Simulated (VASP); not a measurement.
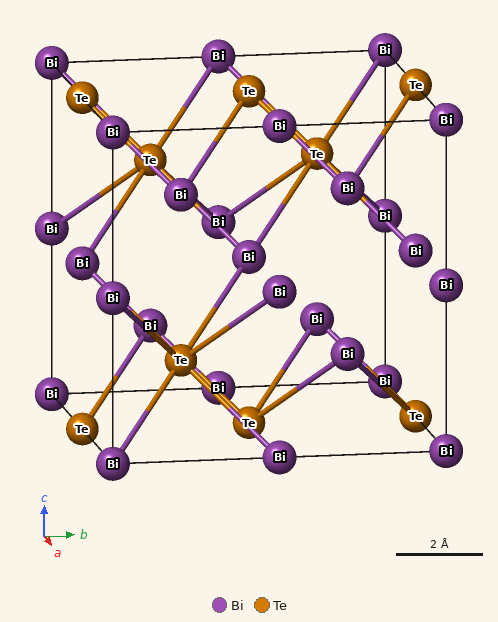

Fig. 1: The structure as given in the input (ball-and-stick view of the cell of the calculation, seen slightly off an axis). An atom can appear more than once, as a periodic image.

**Geometry relaxation of Bi$_{11}$Te$_{5}$ (part 1 of 4)**

Bi$_{11}$Te$_{5}$ (Amm2, 16 atoms in the cell), computed with Kohn-Sham DFT of a periodic cell, PBEsol, VASP PAW PBE potentials, recommended (VASP 6.6.1).

The structure was built on a prototype by a generator; it need not be a known phase. The run did not end well.

## INCAR
```
SYSTEM = Bi11Te5
PREC = Accurate
ENCUT = 600
EDIFF = 1E-6
ISMEAR = 1
SIGMA = 0.1
LREAL = .FALSE.
LASPH = .TRUE.
NELM = 80
ALGO = Normal
ISIF = 3
LWAVE = .FALSE.
LCHARG = .FALSE.
GGA = PS
IBRION = 2
NSW = 90
EDIFFG = -0.01
KPAR = 8
```

## KPOINTS
```
Automatic mesh
0
G
  6 6 6
  0 0 0
```

## POSCAR
```
Bi11Te5
1.0
    7.9282253700      0.0000000000      0.0000000000
    0.0000000000      7.9282253700      0.0000000000
    0.0000000000      0.0000000000      7.9282253700
Bi Te
11 5
Direct
    0.0000000000      0.0000000000      0.0000000000
    0.0000000000      0.5000000000      0.0000000000
    0.0000000000      0.0000000000      0.5000000000
    0.2500000000      0.2500000000      0.2500000000
    0.5000000000      0.0000000000      0.5000000000
    0.0000000000      0.5000000000      0.5000000000
    0.2500000000      0.7500000000      0.2500000000
    0.5000000000      0.5000000000      0.5000000000
    0.7500000000      0.7500000000      0.2500000000
    0.7500000000      0.2500000000      0.7500000000
    0.7500000000      0.7500000000      0.7500000000
    0.5000000000      0.0000000000      0.0000000000
    0.5000000000      0.5000000000      0.0000000000
    0.7500000000      0.2500000000      0.2500000000
    0.2500000000      0.2500000000      0.7500000000
    0.2500000000      0.7500000000      0.7500000000
```

Machine: 8 threads of Intel Xeon (Sapphire Rapids), 288 GiB of memory available, shared host.

Launched with:
```bash
cat potpaw_PBE.64/Bi_d/POTCAR potpaw_PBE.64/Te/POTCAR > POTCAR
mpirun -np 8 vasp_std > vasp.out
```

## OSZICAR
```
N       E                     dE             d eps       ncg     rms          rms(c)
DAV:   1     0.259174656586E+04    0.25917E+04   -0.97999E+04 12168   0.206E+03
DAV:   2     0.352150971297E+03   -0.22396E+04   -0.21966E+04 12168   0.581E+02
DAV:   3    -0.284847315322E+02   -0.38064E+03   -0.36476E+03 13661   0.235E+02
DAV:   4    -0.614897518036E+02   -0.33005E+02   -0.31428E+02 13768   0.634E+01
DAV:   5    -0.633776905444E+02   -0.18879E+01   -0.18547E+01 16171   0.136E+01    0.122E+01
DAV:   6    -0.631741524944E+02    0.20354E+00   -0.10740E+00 15280   0.489E+00    0.869E+00
DAV:   7    -0.631724946581E+02    0.16578E-02   -0.47792E-01 13685   0.313E+00    0.221E+00
DAV:   8    -0.631697712991E+02    0.27234E-02   -0.67878E-02 14202   0.187E+00    0.327E-01
DAV:   9    -0.631693945868E+02    0.37671E-03   -0.16654E-02 17249   0.642E-01    0.200E-01
DAV:  10    -0.631688824347E+02    0.51215E-03   -0.29523E-03 14528   0.352E-01    0.126E-01
DAV:  11    -0.631689198705E+02   -0.37436E-04   -0.42746E-04 13335   0.165E-01    0.520E-02
DAV:  12    -0.631689151636E+02    0.47069E-05   -0.69200E-05 16210   0.830E-02    0.139E-02
DAV:  13    -0.631689166708E+02   -0.15072E-05   -0.28812E-05 15370   0.314E-02    0.120E-02
DAV:  14    -0.631689155554E+02    0.11154E-05   -0.11150E-06  7426   0.800E-03    0.573E-03
DAV:  15    -0.631689139539E+02    0.16015E-05   -0.61899E-07  7017   0.370E-03    0.171E-03
DAV:  16    -0.631689141047E+02   -0.15080E-06   -0.21044E-07  6864   0.294E-03
   1 F= -.63168914E+02 E0= -.63166484E+02  d E =-.631689E+02
       N       E                     dE             d eps       ncg     rms          rms(c)
DAV:   1    -0.826301011485E+02   -0.19461E+02   -0.51372E+02 14756   0.128E+02    0.244E+01
DAV:   2    -0.662140500319E+02    0.16416E+02   -0.38798E+01 14799   0.396E+01    0.953E+00
DAV:   3    -0.634245665672E+02    0.27895E+01   -0.10561E+01 15695   0.196E+01    0.155E+00
DAV:   4    -0.634352694061E+02   -0.10703E-01   -0.42671E-01 13819   0.270E+00    0.113E+00
DAV:   5    -0.634513380652E+02   -0.16069E-01   -0.47231E-02 15616   0.916E-01    0.948E-01
DAV:   6    -0.634605876544E+02   -0.92496E-02   -0.99240E-03 13431   0.335E-01    0.291E-01
DAV:   7    -0.634626677160E+02   -0.20801E-02   -0.55704E-03 12987   0.266E-01    0.113E-01
DAV:   8    -0.634626717715E+02   -0.40555E-05   -0.51606E-04 15453   0.133E-01    0.356E-02
DAV:   9    -0.634626653696E+02    0.64019E-05   -0.68194E-05 14310   0.453E-02    0.380E-02
DAV:  10    -0.634626654606E+02   -0.90986E-07   -0.54767E-06 11629   0.120E-02
   2 F= -.63462665E+02 E0= -.63460757E+02  d E =-.293751E+00
       N       E                     dE             d eps       ncg     rms          rms(c)
DAV:   1    -0.652360223238E+02   -0.17734E+01   -0.51919E+01 15360   0.470E+01    0.704E+00
DAV:   2    -0.638204211494E+02    0.14156E+01   -0.28190E+00 14946   0.111E+01    0.291E+00
DAV:   3    -0.635369323129E+02    0.28349E+00   -0.11978E+00 15734   0.647E+00    0.384E-01
DAV:   4    -0.635383314291E+02   -0.13991E-02   -0.29220E-02 14583   0.696E-01    0.372E-01
DAV:   5    -0.635389661535E+02   -0.63472E-03   -0.54566E-03 16103   0.355E-01    0.271E-01
DAV:   6    -0.635390951414E+02   -0.12899E-03   -0.10190E-03 13011   0.154E-01    0.316E-02
DAV:   7    -0.635390914100E+02    0.37314E-05   -0.73836E-05 14355   0.472E-02    0.186E-02
DAV:   8    -0.635390953217E+02   -0.39117E-05   -0.18385E-05 12936   0.238E-02    0.121E-02
DAV:   9    -0.635390965430E+02   -0.12213E-05   -0.21717E-06  8232   0.925E-03    0.476E-03
DAV:  10    -0.635390963355E+02    0.20749E-06   -0.56568E-07  6682   0.489E-03
   3 F= -.63539096E+02 E0= -.63536730E+02  d E =-.370182E+00
       N       E                     dE             d eps       ncg     rms          rms(c)
DAV:   1    -0.636076410900E+02   -0.68545E-01   -0.37298E+00 12527   0.589E+00    0.108E+00
DAV:   2    -0.635853910544E+02    0.22250E-01   -0.21668E-01 16602   0.261E+00    0.673E-01
DAV:   3    -0.635667583566E+02    0.18633E-01   -0.39031E-02 15670   0.117E+00    0.151E-01
DAV:   4    -0.635677788407E+02   -0.10205E-02   -0.12571E-02 14183   0.572E-01    0.800E-02
DAV:   5    -0.635677711026E+02    0.77381E-05   -0.53854E-04 16110   0.177E-01    0.479E-02
DAV:   6    -0.635677656754E+02    0.54272E-05   -0.67206E-05 16737   0.405E-02    0.100E-02
DAV:   7    -0.635677645964E+02    0.10789E-05   -0.11217E-05 13877   0.378E-02    0.341E-03
DAV:   8    -0.635677648339E+02   -0.23750E-06   -0.23388E-06  7839   0.869E-03
   4 F= -.63567765E+02 E0= -.63565490E+02  d E =-.286685E-01
       N       E                     dE             d eps       ncg     rms          rms(c)
DAV:   1    -0.639966117796E+02   -0.42885E+00   -0.33479E+01 12577   0.177E+01    0.324E+00
DAV:   2    -0.637929763367E+02    0.20364E+00   -0.19666E+00 15678   0.674E+00    0.200E+00
DAV:   3    -0.636283918819E+02    0.16458E+00   -0.35436E-01 15778   0.279E+00    0.469E-01
DAV:   4    -0.636337711348E+02   -0.53793E-02   -0.79077E-02 15999   0.149E+00    0.239E-01
DAV:   5    -0.636337085189E+02    0.62616E-04   -0.41243E-03 14578   0.484E-01    0.138E-01
DAV:   6    -0.636336612395E+02    0.47279E-04   -0.49519E-04 17347   0.103E-01    0.321E-02
DAV:   7    -0.636336546579E+02    0.65816E-05   -0.68948E-05 13580   0.866E-02    0.113E-02
DAV:   8    -0.636336554876E+02   -0.82970E-06   -0.17257E-05 13775   0.209E-02    0.573E-03
DAV:   9    -0.636336551373E+02    0.35036E-06   -0.96525E-07  7127   0.755E-03
   5 F= -.63633655E+02 E0= -.63632081E+02  d E =-.945588E-01
       N       E                     dE             d eps       ncg     rms          rms(c)
DAV:   1    -0.651345207416E+02   -0.15009E+01   -0.13317E+02 12545   0.354E+01    0.652E+00
DAV:   2    -0.643069031563E+02    0.82762E+00   -0.78482E+00 14885   0.133E+01    0.397E+00
DAV:   3    -0.636566486871E+02    0.65025E+00   -0.15764E+00 15623   0.458E+00    0.871E-01
DAV:   4    -0.636725007418E+02   -0.15852E-01   -0.24011E-01 16321   0.254E+00    0.516E-01
DAV:   5    -0.636719739399E+02    0.52680E-03   -0.12129E-02 14488   0.699E-01    0.199E-01
DAV:   6    -0.636718538320E+02    0.12011E-03   -0.12005E-03 18108   0.168E-01    0.445E-02
DAV:   7    -0.636718497418E+02    0.40902E-05   -0.12978E-04 15263   0.720E-02    0.204E-02
DAV:   8    -0.636718488723E+02    0.86949E-06   -0.20615E-05 15274   0.227E-02    0.734E-03
DAV:   9    -0.636718486468E+02    0.22550E-06   -0.12458E-06  7300   0.625E-03
   6 F= -.63671849E+02 E0= -.63671204E+02  d E =-.132752E+00
       N       E                     dE             d eps       ncg     rms          rms(c)
DAV:   1    -0.638207062526E+02   -0.14886E+00   -0.13354E+01 12587   0.112E+01    0.203E+00
DAV:   2    -0.637391075107E+02    0.81599E-01   -0.75482E-01 15656   0.447E+00    0.125E+00
DAV:   3    -0.636746366286E+02    0.64471E-01   -0.14068E-01 15432   0.207E+00    0.289E-01
DAV:   4    -0.636776666845E+02   -0.30301E-02   -0.38540E-02 14018   0.101E+00    0.150E-01
DAV:   5    -0.636776339620E+02    0.32722E-04   -0.16207E-03 15757   0.293E-01    0.806E-02
DAV:   6    -0.636776137488E+02    0.20213E-04   -0.20049E-04 17353   0.720E-02    0.136E-02
DAV:   7    -0.636776115451E+02    0.22037E-05   -0.27708E-05 13837   0.528E-02    0.664E-03
DAV:   8    -0.636776121621E+02   -0.61700E-06   -0.76965E-06 12339   0.156E-02
   7 F= -.63677612E+02 E0= -.63677027E+02  d E =-.138516E+00
       N       E                     dE             d eps       ncg     rms          rms(c)
DAV:   1    -0.637629103961E+02   -0.85299E-01   -0.53815E+00 16165   0.101E+01    0.135E+00
DAV:   2    -0.637147642246E+02    0.48146E-01   -0.17548E-01 14580   0.253E+00    0.604E-01
DAV:   3    -0.637027399308E+02    0.12024E-01   -0.52423E-02 15848   0.133E+00    0.115E-01
DAV:   4    -0.637029001537E+02   -0.16022E-03   -0.30715E-03 12955   0.294E-01    0.117E-01
DAV:   5    -0.637029023582E+02   -0.22044E-05   -0.31244E-04 16417   0.786E-02    0.706E-02
DAV:   6    -0.637028960033E+02    0.63549E-05   -0.71797E-05 13691   0.402E-02    0.852E-03
DAV:   7    -0.637028943116E+02    0.16917E-05   -0.87661E-06 14025   0.170E-02    0.474E-03
DAV:   8    -0.637028943856E+02   -0.74011E-07   -0.80835E-07  6927   0.623E-03
   8 F= -.63702894E+02 E0= -.63702288E+02  d E =-.252822E-01
       N       E                     dE             d eps       ncg     rms          rms(c)
DAV:   1    -0.642743795021E+02   -0.57149E+00   -0.49486E+01 15947   0.316E+01    0.400E+00
DAV:   2    -0.638577630035E+02    0.41662E+00   -0.16219E+00 14490   0.761E+00    0.180E+00
DAV:   3    -0.637495272976E+02    0.10824E+00   -0.47549E-01 15864   0.395E+00    0.323E-01
DAV:   4    -0.637510056269E+02   -0.14783E-02   -0.26621E-02 12984   0.853E-01    0.342E-01
DAV:   5    -0.637511333152E+02   -0.12769E-03   -0.26391E-03 16941   0.221E-01    0.229E-01
DAV:   6    -0.637511802899E+02   -0.46975E-04   -0.62029E-04 13688   0.115E-01    0.239E-02
DAV:   7    -0.637511750750E+02    0.52149E-05   -0.83742E-05 14569   0.508E-02    0.130E-02
DAV:   8    -0.637511753709E+02   -0.29589E-06   -0.12239E-05 13733   0.217E-02    0.642E-03
DAV:   9    -0.637511754059E+02   -0.34997E-07   -0.93976E-07  6998   0.587E-03
   9 F= -.63751175E+02 E0= -.63750535E+02  d E =-.735632E-01
       N       E                     dE             d eps       ncg     rms          rms(c)
DAV:   1    -0.656912651610E+02   -0.19401E+01   -0.20462E+02 15611   0.668E+01    0.785E+00
DAV:   2    -0.641557382638E+02    0.15355E+01   -0.69032E+00 14545   0.153E+01    0.356E+00
DAV:   3    -0.637260304948E+02    0.42971E+00   -0.18989E+00 15865   0.770E+00    0.595E-01
DAV:   4    -0.637311391522E+02   -0.51087E-02   -0.10219E-01 13345   0.161E+00    0.650E-01
DAV:   5    -0.637314993648E+02   -0.36021E-03   -0.86315E-03 17612   0.379E-01    0.549E-01
DAV:   6    -0.637317369089E+02   -0.23754E-03   -0.20967E-03 13850   0.192E-01    0.703E-02
DAV:   7    -0.637316372052E+02    0.99704E-04   -0.56528E-04 13974   0.129E-01    0.603E-02
DAV:   8    -0.637316459141E+02   -0.87089E-05   -0.13487E-04 14014   0.694E-02    0.294E-02
DAV:   9    -0.637316446384E+02    0.12757E-05   -0.11306E-05 15753   0.158E-02    0.914E-03
DAV:  10    -0.637316436001E+02    0.10383E-05   -0.23221E-06  8280   0.775E-03    0.307E-03
DAV:  11    -0.637316439922E+02   -0.39209E-06   -0.63054E-07  6824   0.468E-03
  10 F= -.63731644E+02 E0= -.63731562E+02  d E =-.540318E-01
       N       E                     dE             d eps       ncg     rms          rms(c)
DAV:   1    -0.646526721539E+02   -0.92103E+00   -0.76492E+01 16192   0.349E+01    0.517E+00
DAV:   2    -0.639300883021E+02    0.72258E+00   -0.26643E+00 14752   0.917E+00    0.229E+00
DAV:   3    -0.637588126678E+02    0.17128E+00   -0.70485E-01 15847   0.488E+00    0.405E-01
DAV:   4    -0.637614363848E+02   -0.26237E-02   -0.43832E-02 12995   0.107E+00    0.404E-01
DAV:   5    -0.637621778710E+02   -0.74149E-03   -0.49868E-03 16231   0.288E-01    0.243E-01
DAV:   6    -0.637624537131E+02   -0.27584E-03   -0.10084E-03 13264   0.132E-01    0.378E-02
DAV:   7    -0.637624759013E+02   -0.22188E-04   -0.11381E-04 14579   0.562E-02    0.178E-02
DAV:   8    -0.637624734976E+02    0.24037E-05   -0.16370E-05 14370   0.209E-02    0.117E-02
DAV:   9    -0.637624735346E+02   -0.36984E-07   -0.19590E-06  8337   0.642E-03
  11 F= -.63762474E+02 E0= -.63761860E+02  d E =-.848614E-01
       N       E                     dE             d eps       ncg     rms          rms(c)
DAV:   1    -0.637745035611E+02   -0.12030E-01   -0.38631E+00 12589   0.513E+00    0.251E-01
DAV:   2    -0.637852188785E+02   -0.10715E-01   -0.11900E-01 16564   0.154E+00    0.116E-01
DAV:   3    -0.637850897934E+02    0.12909E-03   -0.21086E-03 17095   0.256E-01    0.673E-02
DAV:   4    -0.637849835866E+02    0.10621E-03   -0.31277E-04 16316   0.873E-02    0.192E-02
DAV:   5    -0.637849912266E+02   -0.76400E-05   -0.10950E-04 13952   0.568E-02    0.104E-02
DAV:   6    -0.637849915433E+02   -0.31665E-06   -0.73853E-06 13118   0.159E-02
  12 F= -.63784992E+02 E0= -.63784439E+02  d E =-.225180E-01
       N       E                     dE             d eps       ncg     rms          rms(c)
DAV:   1    -0.637375778929E+02    0.47413E-01   -0.34758E+01 12589   0.155E+01    0.825E-01
DAV:   2    -0.638447909579E+02   -0.10721E+00   -0.11987E+00 16596   0.498E+00    0.387E-01
DAV:   3    -0.638434060683E+02    0.13849E-02   -0.22624E-02 17100   0.131E+00    0.233E-01
DAV:   4    -0.638420921590E+02    0.13139E-02   -0.47006E-03 16665   0.458E-01    0.665E-02
DAV:   5    -0.638421911587E+02   -0.99000E-04   -0.16451E-03 14368   0.225E-01    0.352E-02
DAV:   6    -0.638421908226E+02    0.33607E-06   -0.13728E-04 15209   0.740E-02    0.224E-02
DAV:   7    -0.638421881446E+02    0.26781E-05   -0.22183E-05 14374   0.347E-02    0.694E-03
DAV:   8    -0.638421889648E+02   -0.82023E-06   -0.37122E-06  9389   0.125E-02
  13 F= -.63842189E+02 E0= -.63842023E+02  d E =-.797154E-01
       N       E                     dE             d eps       ncg     rms          rms(c)
DAV:   1    -0.634001260562E+02    0.44206E+00   -0.14007E+02 12650   0.322E+01    0.180E+00
DAV:   2    -0.639016336515E+02   -0.50151E+00   -0.55283E+00 16587   0.101E+01    0.809E-01
DAV:   3    -0.638964102209E+02    0.52234E-02   -0.98329E-02 17220   0.254E+00    0.498E-01
DAV:   4    -0.638906483619E+02    0.57619E-02   -0.19015E-02 16286   0.114E+00    0.142E-01
DAV:   5    -0.638911235281E+02   -0.47517E-03   -0.81333E-03 14309   0.468E-01    0.651E-02
DAV:   6    -0.638911246350E+02   -0.11069E-05   -0.67700E-04 15529   0.163E-01    0.434E-02
DAV:   7    -0.638911136798E+02    0.10955E-04   -0.86101E-05 15601   0.594E-02    0.161E-02
DAV:   8    -0.638911153004E+02   -0.16206E-05   -0.11993E-05 14178   0.248E-02    0.553E-03
DAV:   9    -0.638911157716E+02   -0.47121E-06   -0.14953E-06  7287   0.745E-03
  14 F= -.63891116E+02 E0= -.63891458E+02  d E =-.128642E+00
       N       E                     dE             d eps       ncg     rms          rms(c)
DAV:   1    -0.639418186381E+02   -0.50703E-01   -0.31142E+00 16852   0.651E+00    0.940E-01
DAV:   2    -0.639179544513E+02    0.23864E-01   -0.88260E-02 15027   0.202E+00    0.480E-01
DAV:   3    -0.639101781984E+02    0.77763E-02   -0.29600E-02 14997   0.101E+00    0.102E-01
DAV:   4    -0.639104940883E+02   -0.31589E-03   -0.50458E-03 13329   0.395E-01    0.853E-02
DAV:   5    -0.639105187899E+02   -0.24702E-04   -0.30479E-04 17850   0.795E-02    0.580E-02
DAV:   6    -0.639105264850E+02   -0.76951E-05   -0.52175E-05 13668   0.407E-02    0.784E-03
DAV:   7    -0.639105293086E+02   -0.28236E-05   -0.10127E-05 13606   0.145E-02    0.363E-03
DAV:   8    -0.639105292764E+02    0.32152E-07   -0.11946E-06  6963   0.762E-03
  15 F= -.63910529E+02 E0= -.63910687E+02  d E =-.194135E-01
       N       E                     dE             d eps       ncg     rms          rms(c)
DAV:   1    -0.642278053611E+02   -0.31728E+00   -0.27554E+01 16805   0.189E+01    0.284E+00
DAV:   2    -0.640130565949E+02    0.21475E+00   -0.81799E-01 15227   0.568E+00    0.144E+00
DAV:   3    -0.639424484352E+02    0.70608E-01   -0.23740E-01 15066   0.287E+00    0.306E-01
DAV:   4    -0.639446474499E+02   -0.21990E-02   -0.42549E-02 13307   0.111E+00    0.256E-01
DAV:   5    -0.639448312778E+02   -0.18383E-03   -0.27267E-03 16681   0.221E-01    0.170E-01
DAV:   6    -0.639448416186E+02   -0.10341E-04   -0.50210E-04 14488   0.130E-01    0.232E-02
DAV:   7    -0.639448472580E+02   -0.56393E-05   -0.91307E-05 14540   0.489E-02    0.107E-02
DAV:   8    -0.639448475413E+02   -0.28330E-06   -0.16772E-05 13598   0.267E-02    0.735E-03
DAV:   9    -0.639448477650E+02   -0.22371E-06   -0.14401E-06  7044   0.655E-03
  16 F= -.63944848E+02 E0= -.63944615E+02  d E =-.537320E-01
       N       E                     dE             d eps       ncg     rms          rms(c)
```

Cost: the PBEsol cell relaxation behind this (16 atoms in its input) was stopped at its time limit after 3.4 h of wall time on 8 MPI ranks of Intel Xeon Platinum 8488C (Sapphire Rapids). The machine was shared, so the time is rough.
